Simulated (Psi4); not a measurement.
**Single-point calculation of C₄H₁₁Sn**

- system: C₄H₁₁Sn, multiplicity 2
- method: HF/def2-SVP, UHF, core potentials def2 (Psi4 1.11)

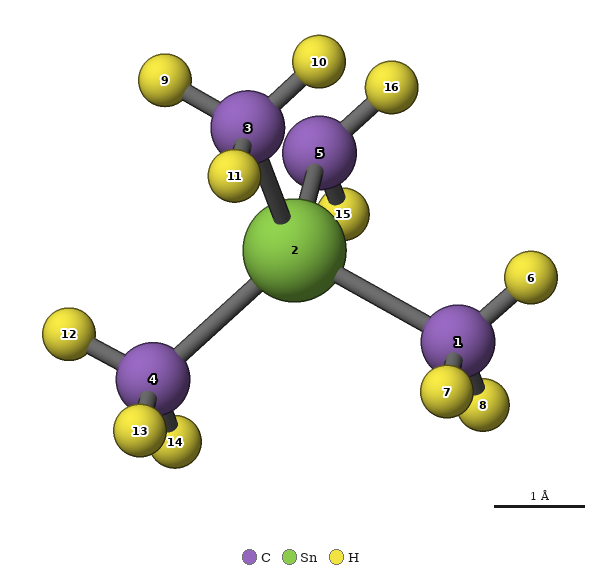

The structure as given in the input (ball-and-stick view, seen at a tilt; atoms are numbered from 1 in the order of the input). Sticks mark near contacts. Bond lengths as drawn: C–H 1.09 Å and C–Sn 2.15 Å.

The input (input.in)
```
memory 1600 MB

molecule {
  0 2
  C     -0.450590     0.847090    -1.921310
  Sn    -0.000010    -0.000030     0.000060
  C      2.084150     0.281310     0.435320
  C     -0.449910    -2.099920    -0.019970
  C     -1.183640     0.971530     1.505860
  H     -0.231200     1.915900    -1.926320
  H      0.146720     0.366440    -2.697660
  H     -1.506240     0.708250    -2.159670
  H      2.328700    -0.141750     1.410880
  H      2.329620     1.344380     0.446530
  H      2.699990    -0.209230    -0.320080
  H     -0.213990    -2.548310     0.946360
  H      0.134420    -2.606500    -0.789680
  H     -1.509250    -2.259180    -0.227230
  H     -2.246520     0.832330     1.302350
  H     -0.970980     2.041550     1.524580
  units angstrom
  symmetry c1
}

set {
  basis def2-SVP
  reference uhf
}

result, w = energy('scf', return_wfn=True)
```

Hardware: 1 thread of Intel Xeon (Granite Rapids), 32 GiB of memory available, shared host.

Launch command:
```bash
psi4 -n 1 input.in input.out
```

What the program printed
```
Psi4 1.11 release

   => Loading Basis Set <=

    Name: DEF2-SVP
    Role: ORBITAL
    Keyword: BASIS

    !!!  WARNING: ECP capability is in beta. Please check occupations closely.  !!!

         ---------------------------------------------------------
                                   SCF
                              UHF Reference
                        1 Threads,   1525 MiB Core
         ---------------------------------------------------------

  ==> Geometry <==

    Molecular point group: c1
    Full point group: C1

    Geometry (in Angstrom), charge = 0, multiplicity = 2:

       Center              X                  Y                   Z               Mass
    ------------   -----------------  -----------------  -----------------  -----------------
         C           -0.455996571665     0.850240757873    -1.907323443054    12.000000000000
         SN          -0.005416571665     0.003120757873     0.014046556946   119.902201630000
         C            2.078743428335     0.284460757873     0.449306556946    12.000000000000
         C           -0.455316571665    -2.096769242127    -0.005983443054    12.000000000000
         C           -1.189046571665     0.974680757873     1.519846556946    12.000000000000
         H           -0.236606571665     1.919050757873    -1.912333443054     1.007825032230
         H            0.141313428335     0.369590757873    -2.683673443054     1.007825032230
         H           -1.511646571665     0.711400757873    -2.145683443054     1.007825032230
         H            2.323293428335    -0.138599242127     1.424866556946     1.007825032230
         H            2.324213428335     1.347530757873     0.460516556946     1.007825032230
         H            2.694583428335    -0.206079242127    -0.306093443054     1.007825032230
         H           -0.219396571665    -2.545159242127     0.960346556946     1.007825032230
         H            0.129013428335    -2.603349242127    -0.775693443054     1.007825032230
         H           -1.514656571665    -2.256029242127    -0.213243443054     1.007825032230
         H           -2.251926571665     0.835480757873     1.316336556946     1.007825032230
         H           -0.976386571665     2.044700757873     1.538566556946     1.007825032230

  Running in c1 symmetry.

  Rotational constants: A =      0.08429  B =      0.08429  C =      0.08123 [cm^-1]
  Rotational constants: A =   2526.97653  B =   2526.80449  C =   2435.08205 [MHz]
  Nuclear repulsion =  277.039305472030833

  Charge       = 0
  Multiplicity = 2
  Electrons    = 57
  Nalpha       = 29
  Nbeta        = 28

  ==> Algorithm <==

  SCF Algorithm Type is DF.
  DIIS enabled.
  MOM disabled.
  Fractional occupation disabled.
  Guess Type is SAD.
  Energy threshold   = 1.00e-06
  Density threshold  = 1.00e-06
  Integral threshold = 1.00e-12

  ==> Primary Basis <==

  Basis Set: DEF2-SVP
    Blend: DEF2-SVP
    Number of shells: 67
    Number of basis functions: 137
    Number of Cartesian functions: 143
    Spherical Harmonics?: true
    Max angular momentum: 2

  Core potential: DEF2-SVP
    Number of shells: 4
    Number of ECP primitives: 18
    Number of ECP core electrons: 28
    Max angular momentum: 3

   => Loading Basis Set <=

    Name: (DEF2-SVP AUX)
    Role: JKFIT
    Keyword: DF_BASIS_SCF

  ==> Integral Setup <==

  DFHelper Memory: AOs need 0.105 GiB; user supplied 1.118 GiB.
  SCF_SUBTYPE=INCORE selected. In-core MEM_DF algorithm will be used.
  Using in-core AOs.

  ==> MemDFJK: Density-Fitted J/K Matrices <==

    J tasked:                   Yes
    K tasked:                   Yes
    wK tasked:                   No
    Memory [MiB]:              1144
    Algorithm:                 Core
    Schwarz Cutoff:           1E-12
    Mask sparsity (%):       3.3673
    Fitting Condition:        1E-10

   => Auxiliary Basis Set <=

  Basis Set: (DEF2-SVP AUX)
    Blend: DEF2-UNIVERSAL-JKFIT
    Number of shells: 212
    Number of basis functions: 716
    Number of Cartesian functions: 885
    Spherical Harmonics?: true
    Max angular momentum: 5

  Minimum eigenvalue in the overlap matrix is 7.9390105334E-03.
  Reciprocal condition number of the overlap matrix is 1.4514533570E-03.
    Using symmetric orthogonalization.

  ==> Pre-Iterations <==

  SCF Guess: Superposition of Atomic Densities via on-the-fly atomic UHF (no occupation information).

   -------------------------
    Irrep   Nso     Nmo
   -------------------------
     A        137     137
   -------------------------
    Total     137     137
   -------------------------

  ==> Iterations <==

                           Total Energy        Delta E     RMS |[F,P]|

   @DF-UHF iter SAD:  -368.36943629953288   -3.68369e+02   0.00000e+00
   @DF-UHF iter   1:  -370.80534862622864   -2.43591e+00   4.43219e-03 DIIS/ADIIS
   @DF-UHF iter   2:  -370.99984182361851   -1.94493e-01   1.80850e-03 DIIS/ADIIS
   @DF-UHF iter   3:  -371.03302688882400   -3.31851e-02   3.09848e-04 DIIS/ADIIS
   @DF-UHF iter   4:  -371.03529124169017   -2.26435e-03   9.36920e-05 DIIS
   @DF-UHF iter   5:  -371.03546544378787   -1.74202e-04   3.96372e-05 DIIS
   @DF-UHF iter   6:  -371.03552241947415   -5.69757e-05   1.95063e-05 DIIS
   @DF-UHF iter   7:  -371.03554207465254   -1.96552e-05   7.70074e-06 DIIS
   @DF-UHF iter   8:  -371.03554506100710   -2.98635e-06   2.92753e-06 DIIS
   @DF-UHF iter   9:  -371.03554545953216   -3.98525e-07   1.14276e-06 DIIS
   @DF-UHF iter  10:  -371.03554552646011   -6.69280e-08   4.51759e-07 DIIS
  Energy and wave function converged.

  ==> Post-Iterations <==

   @Spin Contamination Metric:   1.102279230E-02
   @S^2 Expected:                7.500000000E-01
   @S^2 Observed:                7.610227923E-01
   @S   Expected:                5.000000000E-01
   @S   Observed:                5.000000000E-01

    Orbital Energies [Eh]
    ---------------------

    Alpha Occupied:

       1A    -11.240530     2A    -11.218107     3A    -11.211153
       4A    -11.211106     5A     -5.835337     6A     -4.025492
       7A     -4.024695     8A     -4.024356     9A     -1.296958
      10A     -1.296209    11A     -1.295833    12A     -1.289640
      13A     -1.288585    14A     -0.936854    15A     -0.905712
      16A     -0.901485    17A     -0.901094    18A     -0.592219
      19A     -0.564558    20A     -0.557639    21A     -0.551179
      22A     -0.550515    23A     -0.544712    24A     -0.539365
      25A     -0.537890    26A     -0.445531    27A     -0.396292
      28A     -0.384873    29A     -0.373660

    Alpha Virtual:

      30A      0.145876    31A      0.175984    32A      0.176869
      33A      0.182465    34A      0.235546    35A      0.237007
      36A      0.248556    37A      0.273631    38A      0.277381
      39A      0.277799    40A      0.280656    41A      0.283952
      42A      0.285768    43A      0.291428    44A      0.292769
      45A      0.428581    46A      0.471527    47A      0.474432
      48A      0.480714    49A      0.483586    50A      0.491850
      51A      0.617615    52A      0.649176    53A      0.649609
      54A      0.709870    55A      0.731475    56A      0.737249
      57A      0.761549    58A      0.804689    59A      0.809687
      60A      0.819024    61A      0.821160    62A      0.830087
      63A      0.852996    64A      0.862720    65A      0.872245
      66A      0.890266    67A      0.906862    68A      0.915952
      69A      0.923019    70A      0.936675    71A      0.959627
      72A      0.976584    73A      0.979132    74A      0.991809
      75A      1.002070    76A      1.004227    77A      1.048467
      78A      1.162338    79A      1.169659    80A      1.195752
      81A      1.418754    82A      1.434967    83A      1.445259
      84A      1.548254    85A      1.560959    86A      1.589044
      87A      1.596504    88A      1.642881    89A      1.810608
      90A      1.815515    91A      1.815589    92A      1.870999
      93A      1.906631    94A      1.999064    95A      2.014184
      96A      2.017108    97A      2.028069    98A      2.037740
      99A      2.045620   100A      2.047229   101A      2.096884
     102A      2.101521   103A      2.173557   104A      2.243372
     105A      2.259753   106A      2.268357   107A      2.271627
     108A      2.278750   109A      2.307130   110A      2.310233
     111A      2.423112   112A      2.500837   113A      2.516008
     114A      2.546197   115A      2.551374   116A      2.706842
     117A      2.752472   118A      2.754645   119A      2.773845
     120A      2.778477   121A      2.780002   122A      2.782630
     123A      3.043301   124A      3.052484   125A      3.055676
     126A      3.117232   127A      3.266719   128A      3.275596
     129A      3.280845   130A      3.284678   131A      3.305111
     132A      3.319923   133A      3.323203   134A     15.926605
     135A     15.978976   136A     15.979764   137A     52.576813

    Beta Occupied:

       1A    -11.216597     2A    -11.214533     3A    -11.211391
       4A    -11.211343     5A     -5.835397     6A     -4.025131
       7A     -4.024598     8A     -4.024489     9A     -1.296264
      10A     -1.296173    11A     -1.295257    12A     -1.289190
      13A     -1.288852    14A     -0.929857    15A     -0.903656
      16A     -0.901675    17A     -0.827070    18A     -0.588119
      19A     -0.556742    20A     -0.556540    21A     -0.550308
      22A     -0.544963    23A     -0.543842    24A     -0.537970
      25A     -0.535652    26A     -0.393054    27A     -0.386378
      28A     -0.381010

    Beta Virtual:

      29A      0.092195    30A      0.148944    31A      0.176250
      32A      0.184914    33A      0.204031    34A      0.238549
      35A      0.239332    36A      0.250819    37A      0.279436
      38A      0.279670    39A      0.281211    40A      0.282134
      41A      0.290199    42A      0.292909    43A      0.296420
      44A      0.305649    45A      0.431948    46A      0.472073
      47A      0.474159    48A      0.484146    49A      0.489420
      50A      0.504328    51A      0.647389    52A      0.651482
      53A      0.653574    54A      0.731451    55A      0.741053
      56A      0.743244    57A      0.767599    58A      0.806570
      59A      0.811342    60A      0.825276    61A      0.831517
      62A      0.861016    63A      0.865601    64A      0.873918
      65A      0.876135    66A      0.907481    67A      0.915082
      68A      0.917034    69A      0.927193    70A      0.943295
      71A      0.972260    72A      0.979254    73A      0.983640
      74A      1.004063    75A      1.007538    76A      1.009492
      77A      1.067206    78A      1.162987    79A      1.169790
      80A      1.198419    81A      1.419122    82A      1.445854
      83A      1.451046    84A      1.552666    85A      1.562802
      86A      1.589705    87A      1.609415    88A      1.666974
      89A      1.810551    90A      1.815484    91A      1.815559
      92A      1.903227    93A      1.906879    94A      2.002012
      95A      2.014348    96A      2.017529    97A      2.029817
      98A      2.037778    99A      2.047183   100A      2.049811
     101A      2.098569   102A      2.101388   103A      2.220440
     104A      2.257816   105A      2.260499   106A      2.269342
     107A      2.275806   108A      2.279345   109A      2.309631
     110A      2.315718   111A      2.468129   112A      2.519441
     113A      2.544123   114A      2.547269   115A      2.551144
     116A      2.726297   117A      2.752918   118A      2.757572
     119A      2.774439   120A      2.778665   121A      2.780083
     122A      2.782999   123A      3.043753   124A      3.052747
     125A      3.055550   126A      3.132015   127A      3.270963
     128A      3.275728   129A      3.284942   130A      3.287705
     131A      3.305542   132A      3.323126   133A      3.325928
     134A     15.926281   135A     15.978843   136A     15.979824
     137A     52.576719

    Final Occupation by Irrep:
              A
    DOCC [    28 ]
    SOCC [     1 ]
    NA   [    29 ]
    NB   [    28 ]

  @DF-UHF Final Energy:  -371.03554552646011

   => Energetics <=

    Nuclear Repulsion Energy =            277.0393054720308328
    One-Electron Energy =               -1138.8420595768197927
    Two-Electron Energy =                 490.7672085783288480
    Total Energy =                       -371.0355455264601119

  UHF NO Occupations:
  HONO-2 :   27  A 1.9985917
  HONO-1 :   28  A 1.9973019
  HONO-0 :   29  A 1.0000000
  LUNO+0 :   30  A 0.0026981
  LUNO+1 :   31  A 0.0014083
  LUNO+2 :   32  A 0.0010008
  LUNO+3 :   33  A 0.0003874

Computation Completed

Properties will be evaluated at   0.000000,   0.000000,   0.000000 [a0]

Properties computed using the SCF density matrix

 Multipole Moments:

 ------------------------------------------------------------------------------------
     Multipole            Electronic (a.u.)      Nuclear  (a.u.)        Total (a.u.)
 ------------------------------------------------------------------------------------

 L = 1.  Multiply by 2.5417464519 to convert [e a0] to [Debye]
 Dipole X            :         -1.2647958            1.2338691           -0.0309267
 Dipole Y            :          0.7994181           -0.7126664            0.0867517
 Dipole Z            :          2.9033066           -3.1973906           -0.2940840
 Magnitude           :                                                    0.3081684

 ------------------------------------------------------------------------------------

	total time  =          3 seconds =       0.05 minutes

    Psi4 run time: 0:00:02.87
```

Key numbers

- outcome: converged
- total energy: −371.035546 hartree
- basis functions: 137
- ⟨S²⟩: 0.761
- dipole moment: 0.78 D
- wall time: 3.9 s
- peak memory: 0.3 GiB
